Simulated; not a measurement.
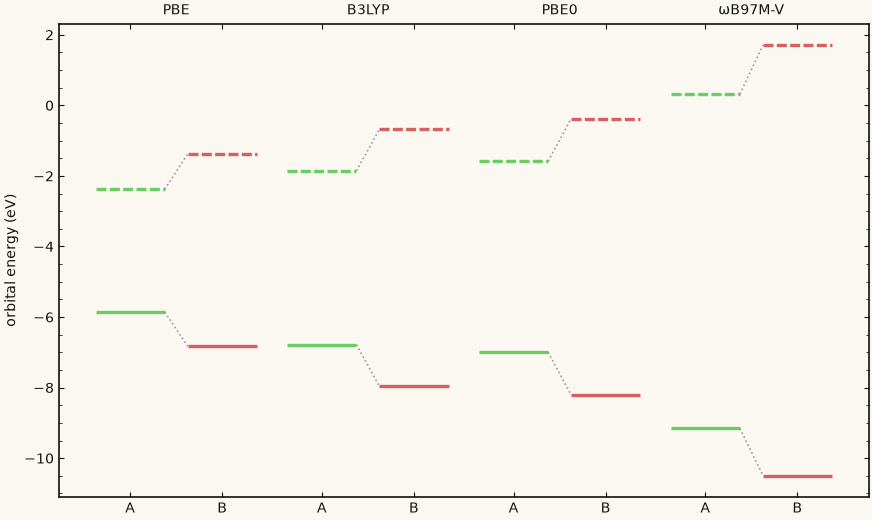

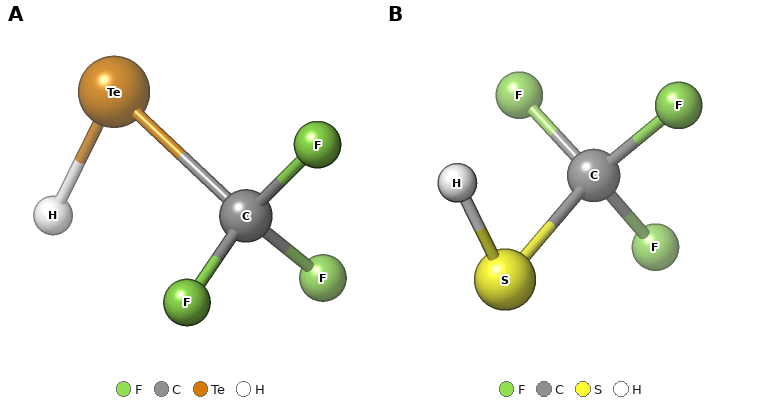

One change: A, CHF₃Te (SMILES FC(F)(F)[TeH]), becomes B, CHF₃S (SMILES FC(F)(F)S). TeH on C is replaced by SH. HOMO (solid) and LUMO (dashed) computed in def2-TZVPP at PBE0-D4/def2-TZVP geometries, both minima by their frequencies, gas phase. Empty levels above zero depend strongly on the basis.

Q: What does the change do to HOMO and LUMO?

A: PBE: the HOMO falls by 0.97 eV, the LUMO rises by 1.00 eV, and the separation goes from 3.48 to 5.45 eV. B3LYP: the HOMO falls by 1.18 eV, the LUMO rises by 1.17 eV, and the separation goes from 4.93 to 7.29 eV. PBE0: the HOMO falls by 1.22 eV, the LUMO rises by 1.21 eV, and the separation goes from 5.41 to 7.84 eV. ωB97M-V: the HOMO falls by 1.33 eV, the LUMO rises by 1.38 eV, and the separation goes from 9.48 to 12.20 eV.

Q: Do the functionals agree on the effect?

A: They agree on the direction for both levels; the HOMO shift lies between −1.33 and −0.97 eV and the LUMO shift between 1.00 and 1.38 eV, while the separations themselves differ by up to 6.7 eV between functionals.

Note: core potentials past krypton; spin-orbit coupling is left out, and with Te it can shift these values.
